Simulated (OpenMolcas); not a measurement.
# RI-MP2/cc-pVTZ (RICD fitting) run of O3 (ozone)

We compute a single-point energy of O3 (ozone). 

Program for the calculation: OpenMolcas 26.06.

1 further run of the same task is left out (set aside as unsound or not needed).

## Step 1: The structure to begin with

O3: 3 atoms, total charge 0, spin state singlet. As SMILES, `O=[O+][O-]`. The shape is that of a PBE0-D4/def2-TZVP optimisation.

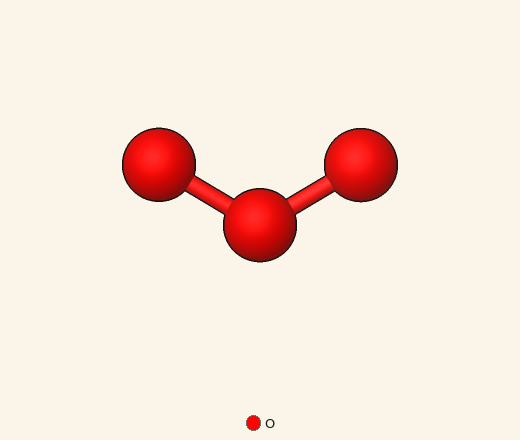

The structure, seen from a chosen angle (oxygen red).

## Step 2: The energy at RI-MP2/cc-pVTZ (RICD fitting)

job.input reads:

```
&GATEWAY
 BasLib
 $CurrDir
 Coord
 3
 angstrom
 O        0.848700      -0.535900       0.409500
 O       -0.228900      -0.317600      -0.159400
 O       -0.619800       0.853500      -0.250100
 Basis
 cc-pVTZ
 Group
 NoSym
 RICD

&SEWARD

&SCF
 PrOrbitals
 1 1

&MBPT2
 Frozen
 3
```

The basis set cc-pVTZ is read from a file made from the Basis Set Exchange's data (not shown).

The run is started by

```bash
$ export MOLCAS_MEM=1860
$ pymolcas job.input > job.log
```

What it wrote:

```text
--- Start Module: gateway ---
[...]
--- Stop Module: gateway /rc=_RC_ALL_IS_WELL_ ---
[...]
      Basis functions           90
[...]
--- Start Module: scf ---
[...]
       Convergence after  12 Iterations
[...]
::    Total SCF energy                               -224.3511064936
[...]
      Total spin, S                                     0.0000000000
[...]
      Total electronic charge=   24.000000
      Total            charge=   -0.000000
[...]
      Dipole Moment (debye):
      Origin of the operator (angstrom)=   -0.0000   -0.0000    0.0000
                   X= -4.4961E-01               Y= -6.2366E-01               Z= -3.1308E-01           Total=  8.3013E-01
      Quadrupole Moment (debye*angstrom):
[...]
--- Stop Module: scf /rc=_RC_ALL_IS_WELL_ ---
[...]
--- Start Module: mbpt2 ---
[...]
WARNING!
Default frozen orbitals as non valence orbitals is overwritten by user input.
Default values:   3
[...]
       Reference weight ( Cref**2 )         =        0.81615
::    Total MBPT2 energy                             -225.1147913690
[...]
--- Stop Module: mbpt2 /rc=_RC_ALL_IS_WELL_ ---
[...]
```

Run time: 2.8 s. Hardware: 1 thread of Arm Neoverse V2, shared host; peak memory 0.093 GiB.

## Step 3: What came out

At RI-MP2/cc-pVTZ (RICD fitting), 3 core orbitals frozen:

| quantity | value |
| --- | --- |
| total energy | -225.11479 Eh |
| dipole moment (mean-field density) | 0.83 D |
| HOMO energy (Hartree–Fock orbitals) | -13.29 eV |
| LUMO energy (Hartree–Fock orbitals) | -0.64 eV |
| HOMO–LUMO gap (Hartree–Fock orbitals) | 12.65 eV |
| correlation energy (3 core orbitals frozen) | -763.7 mEh |

Mulliken charges of the mean-field density run from -0.17 on O1 to +0.34 on O2; they depend strongly on the basis.
